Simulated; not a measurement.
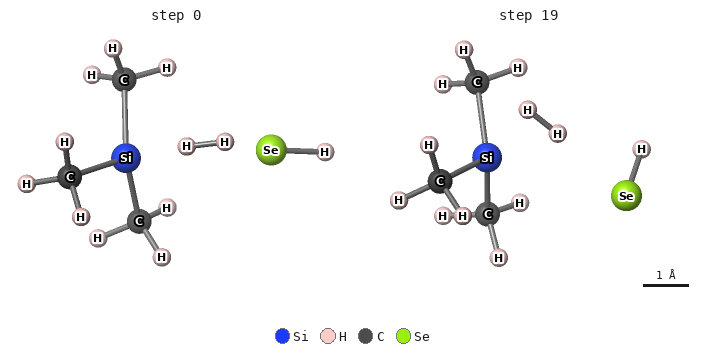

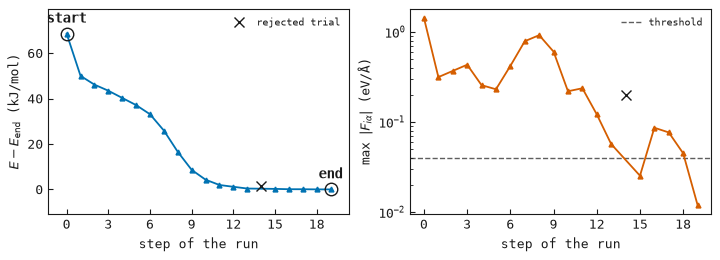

First and last geometry of a constrained relaxation of C3H12SeSi, with the history of the run. A ball-and-stick model, seen at a tilt.

The reaction that was planned forms Si1–Se7, H2–H6 and breaks Si1–H2, H6–Se7 (atoms numbered from 1 in input order).

All numbers below come from an electronic-structure code, RKS PBE0-D4/def2-SVP. Settings: held fixed: the distance between atoms 1 (Si) and 7 (Se), the distance between atoms 2 (H) and 6 (H), the distance between atoms 1 (Si) and 2 (H), the distance between atoms 6 (H) and 7 (Se), counting from 1; force threshold 0.04 eV/Å; at most 150 steps.

**Did the run converge, and what did it change?**

It converged. After 18 accepted moves (19 points after the start) the energy has fallen by 68.6 kJ/mol. Largest force component left free by the constraints: 1.4 eV/Å at the start, 0.012 eV/Å at the end. The line search rejected the trial step at point 14 of the run, counted from 0. The forces were under the threshold at step 15 (counted from 0), but the run went on from there. The Se atom moves most after the best rigid fit: 1.31 Å. Largest moves by element: Se 1.31 Å, H 0.95 Å, C 0.44 Å, Si 0.21 Å. Some distances before and after: H–Si 2.810 → 2.098 Å, H–Se 1.401 → 1.475 Å, C–Si 1.908 → 1.862 Å, C–Si 1.890 → 1.868 Å. Bond angles that change, for instance: C–Si–C 120.3° → 110.4°, C–Si–C 115.7° → 119.3°, Si–C–H 111.8° → 108.9°.

```csv
step,"E − E(0), kJ/mol","largest force component, eV/Å",note
0,0.00,1.4249,
1,-18.60,0.3152,
2,-22.44,0.3695,
3,-25.12,0.4326,
4,-28.30,0.2566,
5,-31.46,0.2311,
6,-35.49,0.4199,
7,-42.68,0.7890,
8,-52.07,0.9209,
9,-60.00,0.6042,
10,-64.31,0.2196,
11,-66.64,0.2371,
12,-67.44,0.1217,
13,-68.20,0.0570,
14,-67.31,0.1993,rejected
15,-68.36,0.0254,
16,-68.50,0.0864,
17,-68.51,0.0767,
18,-68.57,0.0450,
19,-68.59,0.0120,
```

Timing: the PBE0-D4/def2-SVP run behind this (17 atoms in its input) needed 44 s of wall time on one NVIDIA H100 GPU, with 5 threads of AMD EPYC 7R13. Launch command: `dft run in.yaml --threads 5 --pin off --events-out ev --progress --plain --max-ram 66560MiB --backend cuda --devices 0, --max-vram 37GiB`. The host and GPU were shared, so the time is rough. The program was a development build.
